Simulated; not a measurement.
# 1T-GeClBr bilayer, AB: dipole of the cell against applied field, fitted and tested on a withheld row

System: 1T-GeClBr bilayer, AB, 2 Br, 2 Ge and 2 Cl in the cell. Cell as run: a = 3.975, b = 3.975, c = 27.363 Å, angles 90.0, 90.0, 120.0°, 6 atoms. From the study “1T-GeClBr bilayer (AB) in a perpendicular field”.

Method: plane-wave DFT, PBE-D4, built-in PAW; response to a field along the normal, atoms held. The program's warnings: dispersion switch in reach and xc potential rough in thin density. Semilocal functionals give gaps that are too small, and excitons are not included. Spin-orbit coupling is left out.

The table, with one value held back:

| applied field (V/Å) | dipole of the cell (e·Å) |
| --- | --- |
| -0.3 | -0.2543 |
| -0.1 | ? |
| 0 | -0.0463 |
| 0.1 | 0.0231 |
| 0.5 | 0.3014 |

What dipole of the cell should the row at applied field = -0.1 V/Å hold? Fit a suitable law to the other rows.

**Law.** In a weak field the induced dipole is proportional to the field, so the points should lie on a straight line whose intercept is the permanent dipole. In symbols, p = c0 + c1 F, with dipole of the cell in e·Å.

**Fit.** Least squares on 4 rows: the means are 0.075 for F and 0.005975 for the value; the sums about the means are Sxx = 0.3275 and Sxy = 0.227508. So c1 = Sxy/Sxx = 0.694679 and c0 = 0.005975 − c1 × 0.075 = -0.046126.

```
applied field (V/Å)  computed       fit  computed − fit
               -0.3   -0.2543  -0.25453         0.00023
                  0   -0.0463  -0.04613        -0.00017
                0.1    0.0231   0.02334        -0.00024
                0.5    0.3014   0.30121         0.00019
```

The slope, 0.695 e Å²/V, is the response of the cell; times 14.40 eV Å it is a polarisability volume α of 10 Å³. Over the cell's area of 13.68 Å², 4πα/A = 9.19 Å, which in a slab model is d (1 − 1/ε).

**Prediction.** At applied field = -0.1 V/Å the law predicts -0.11559 e·Å. The computed value is -0.1157 e·Å, 0.00011 below the prediction (0.1 % of it). The row lies between fitted rows, so this is an interpolation. The miss is smaller than the rms residual of the fit, 0.00021.

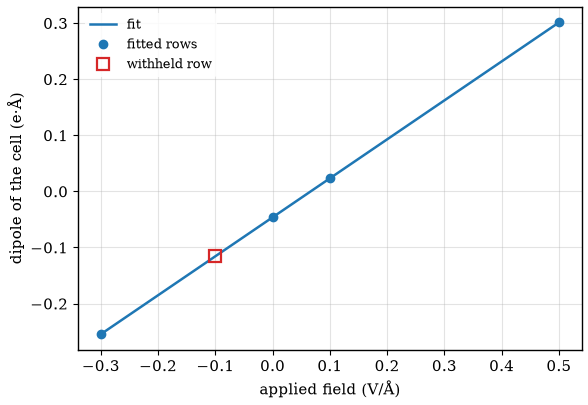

The rows, the fitted law and the withheld row.

Measured cost of this study's runs, whether or not they are used above (PBE-D4, GeBrCl, 6 atoms, k-mesh 18×18×1, cutoff 420 eV), all on 4 threads of Intel Xeon Platinum 8259CL at 2.50GHz (Skylake/Cascade Lake), shared host:

| run | runs | wall time |
| --- | --- | --- |
| SCF, bands and DOS | 2 | 29 to 31 s each |
| SCF and bands | 3 | 19 to 21 s each |

[Logs are printed without paths, hosts, clocks, repeated set-up lines and the standing remarks that a program may print on its own settings, such as how far it seeks lower states.]

[Hosts, paths, dates, database ids (printed as entryN), source tags and the programs' standing remarks are cut or masked in the printed files.]

[Maps of the electrostatic potential energy from the program leave out the sawtooth potential of an applied field or a dipole correction, so their vacuum need not be flat; planar profiles and work functions include it.]
